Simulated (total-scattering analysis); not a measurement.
# Which pairs make the peaks of G(r)? The case of amorphous GaN

500 atoms of amorphous GaN at 300 K were simulated by classical molecular dynamics, Stillinger-Weber Ga-N potential (Bere and Serra, Philos. Mag. 86, 2159 (2006)). The density is 5.61 g/cm³. All curves are averages over 8.0 ps. How it was made: 500 atoms placed at random at 5.4 g/cm³, melted at 5000 K for 8 ps, cooled at 500 K/ps. So fast a quench leaves no time for crystals.

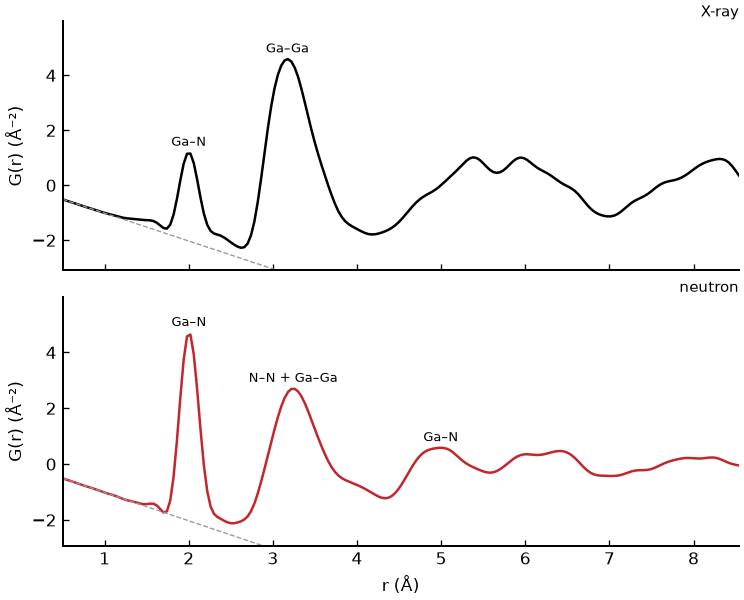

In the X-ray curve the peak at 2.00 Å comes mainly from Ga–N pairs and that at 3.17 Å from Ga–Ga pairs. In the neutron curve the peak at 2.00 Å comes mainly from Ga–N pairs, that at 3.24 Å from N–N and Ga–Ga pairs together and that at 5.00 Å from Ga–N pairs. X-rays bring out Ga–Ga (67 % of their weight at Q = 0, 19 % for neutrons), neutrons N–N (32 % against 3 %). At small r no two atoms meet, and G(r) follows −4πρ₀r (dashed) with ρ₀ = 0.0807 atoms per Å³. Measured curves are checked by that slope. The curves include the broadening of a measurement up to Q = 25 Å⁻¹ with a Lorch window.

Run time: 28 s on 1 thread of Intel Xeon Platinum 8375C at 2.90GHz (Ice Lake), shared host (LAMMPS, dynamics of 31549 steps in all, GaN, 500 atoms).
